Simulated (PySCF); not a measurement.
# C₆H₁₈N₂Si: what the fields show

```yaml
atoms:
  - { symbol: Si, position_ang: [0.2713, -0.0054, 0.1671] }
  - { symbol: H, position_ang: [0.3995, 0.2353, 1.6416] }
  - { symbol: H, position_ang: [1.6641, -0.2467, -0.3346] }
  - { symbol: N, position_ang: [-0.4169, 1.2750, -0.7809] }
  - { symbol: C, position_ang: [0.1570, 2.5446, -1.1958] }
  - { symbol: C, position_ang: [1.6080, 2.3907, -1.6267] }
  - { symbol: C, position_ang: [0.0116, 3.6253, -0.1257] }
  - { symbol: H, position_ang: [-1.4233, 1.3390, -0.6510] }
  - { symbol: H, position_ang: [-0.4065, 2.8818, -2.0871] }
  - { symbol: H, position_ang: [2.2573, 2.1345, -0.7740] }
  - { symbol: H, position_ang: [1.9811, 3.3326, -2.0555] }
  - { symbol: H, position_ang: [1.7125, 1.5976, -2.3814] }
  - { symbol: H, position_ang: [0.5850, 3.3548, 0.7762] }
  - { symbol: H, position_ang: [0.3759, 4.6015, -0.4841] }
  - { symbol: H, position_ang: [-1.0420, 3.7462, 0.1714] }
  - { symbol: N, position_ang: [-0.8761, -1.2879, -0.0584] }
  - { symbol: C, position_ang: [-1.0152, -2.5508, 0.6498] }
  - { symbol: C, position_ang: [-0.8223, -2.3801, 2.1490] }
  - { symbol: C, position_ang: [-0.0893, -3.6316, 0.0943] }
  - { symbol: H, position_ang: [-1.1724, -1.3649, -1.0280] }
  - { symbol: H, position_ang: [-2.0565, -2.8947, 0.4993] }
  - { symbol: H, position_ang: [0.2182, -2.1146, 2.3957] }
  - { symbol: H, position_ang: [-1.0574, -3.3187, 2.6728] }
  - { symbol: H, position_ang: [-1.4757, -1.5878, 2.5429] }
  - { symbol: H, position_ang: [0.9658, -3.3529, 0.2506] }
  - { symbol: H, position_ang: [-0.2633, -4.6047, 0.5813] }
  - { symbol: H, position_ang: [-0.2431, -3.7637, -0.9882] }
```

Geometry: PBE0-D3(BJ)/def2-SVP.

Method: PySCF, CAM-B3LYP/def2-SVPD, SCF density, gas phase.

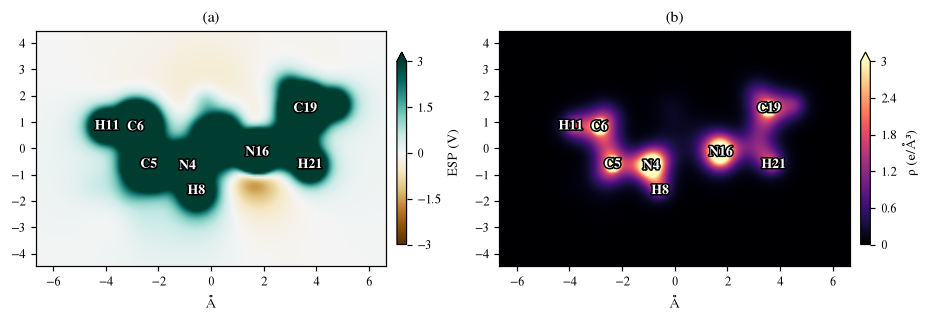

Figure 1. (a) electrostatic potential; (b) total electron density on the plane of atoms N4, C5 and C6.

> Read the bonding off the picture.

Atoms in the plane: N, C and H. C–N (1.45 Å): the density is about 1.9 e/Å³ at the midpoint. C–C (1.52 Å): ρ is about 1.7 e/Å³ halfway. N–H (1.02 Å): ρ at the midpoint is about 2.8 e/Å³. C–H (1.10 Å): ρ at the midpoint is about 1.9 e/Å³. In this plane, outside the dense part of the molecule, the potential is most negative (−1.6 V) near N4 and N16.

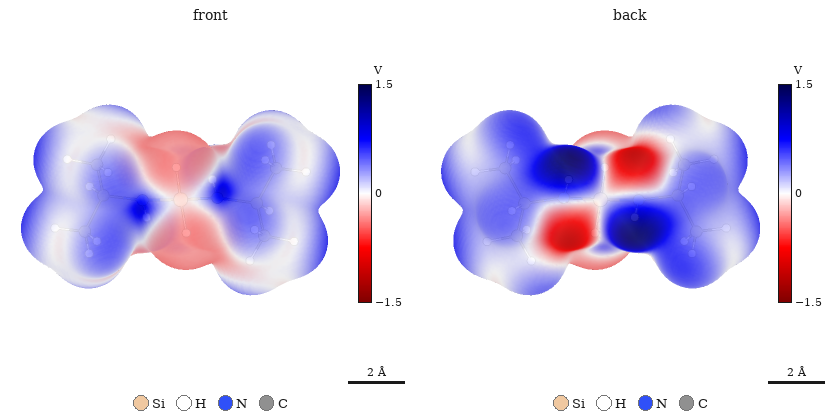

Figure 2. The molecular electrostatic potential painted on the density surface at 0.002 e/bohr³, seen from the front and from behind; the colour scale runs from red (negative) to blue (positive).

> Where is the surface potential most negative and most positive?

The most negative region (about −1.0 V) lies over N4 and N16, the most positive (about +1.3 V) over H8 and H20.

Cost: the TDDFT CAM-B3LYP/def2-SVPD run behind this (27 atoms in its input) took 4.2 min of wall time on one thread of Intel Xeon at 2.7 GHz, with a peak memory of 1.9 GiB. The host was shared, so the time is rough.
